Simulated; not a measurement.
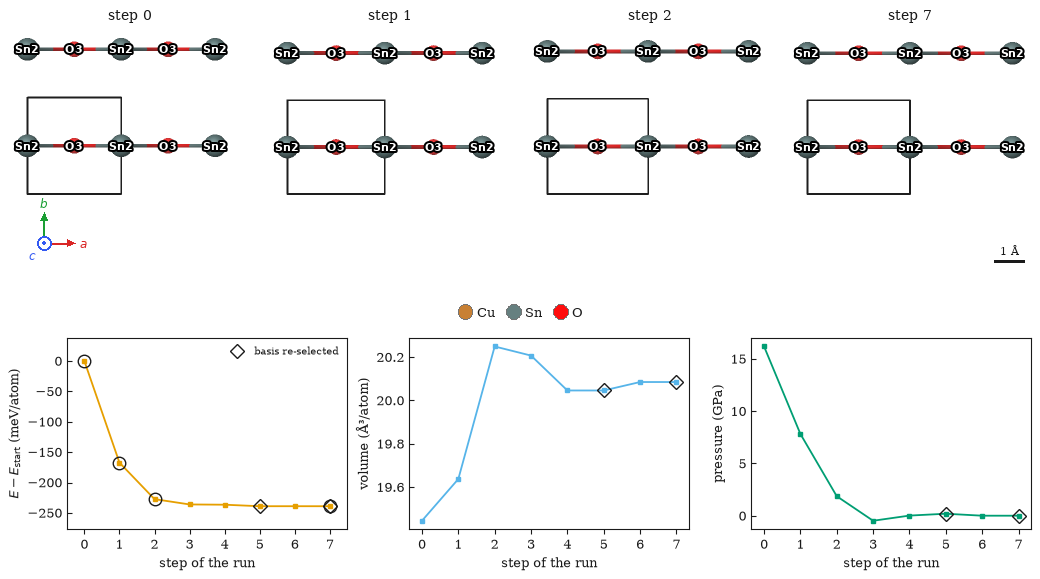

Frames of a relaxation of crystalline CuSnO (a generated structure, set up in Pmmm) (coarse preliminary run), marked on the history of the run. A ball-and-stick model of the cell of the calculation, repeated 2 × 2 × 1 with one cell outlined, seen along the c axis.

Computed with DFT PBE, scalar-relativistic, plane waves, PAW.

The input:
```yaml
crystal:
  lattice:
    - [3.16545298, 0.0, 0.0]
    - [0.0, 3.25482599, 0.0]
    - [0.0, 0.0, 5.66186073]
  atoms:
    - { symbol: Cu, position: [0.0, 0.5, 0.5], spin: 1.0 }
    - { symbol: Sn, position: [0.0, 0.5, 0.0] }
    - { symbol: O, position: [0.5, 0.5, 0.5] }
basis:
  ecutwfc: 420
kpoints:
  mp_grid: { grid: [6, 6, 4] }
hamiltonian:
  xc: pbe
scf:
  occupations: { method: gaussian, width: 0.1 }
  lower_state_search: "off"
output:
  forces: true
  stress: true
  eigenvalues: true
  populations: true
magnetization:
  spin_polarized: true
relax:
  adjacent_minimum: "off"
  f_tol: 0.04
  max_steps: 70
  cell: { stress_tol: 0.4 }
```

Command:
```bash
dft run input.yaml --threads 1 --pin off --max-ram 2560MiB --backend cpu --events-out ev --progress --plain --runs-dir out
```

**Describe the path.**

No atom moves by more than 0.005 Å relative to the cell. The volume changes by +3.3 %, with a 3.165 → 3.459 Å (+9.3 %), b 3.255 → 3.165 Å (−2.7 %), c 5.662 → 5.503 Å (−2.8 %). Some distances before and after: Cu1–O3 1.583 → 1.730 Å, Sn2–O3 3.243 → 3.250 Å. The space group stays Pmmm (No. 47). The energy falls by 239 meV per atom in 5 accepted moves (7 points after the start). All forces vanish by symmetry, so only the cell relaxes. Pressure: 16.18 GPa at the start and 0.01 GPa at the end. At 2 points the geometry stayed and the basis and grid were re-selected for the new cell (energy shift of 2.5 meV per atom at most each time). The program noted that the starting moments weren't kept. Energy changes below include the shifts from bases selected anew. From step 0 to 1: volume +1.0 %, energy −167 meV per atom. From step 1 to 2: volume +3.1 %, energy −60.1 meV per atom. From step 2 to 7: volume −0.8 %, energy −11.7 meV per atom.

Limits of the set-up: without a dispersion correction the spacing of layers or molecules that only dispersion holds together is unreliable.

Cost: the PBE cell relaxation behind this (3 atoms in its input) took 83 s of wall time on one thread of Arm Neoverse V1, with a peak memory of 0.42 GiB. The host was shared with other jobs. The program was a development build.
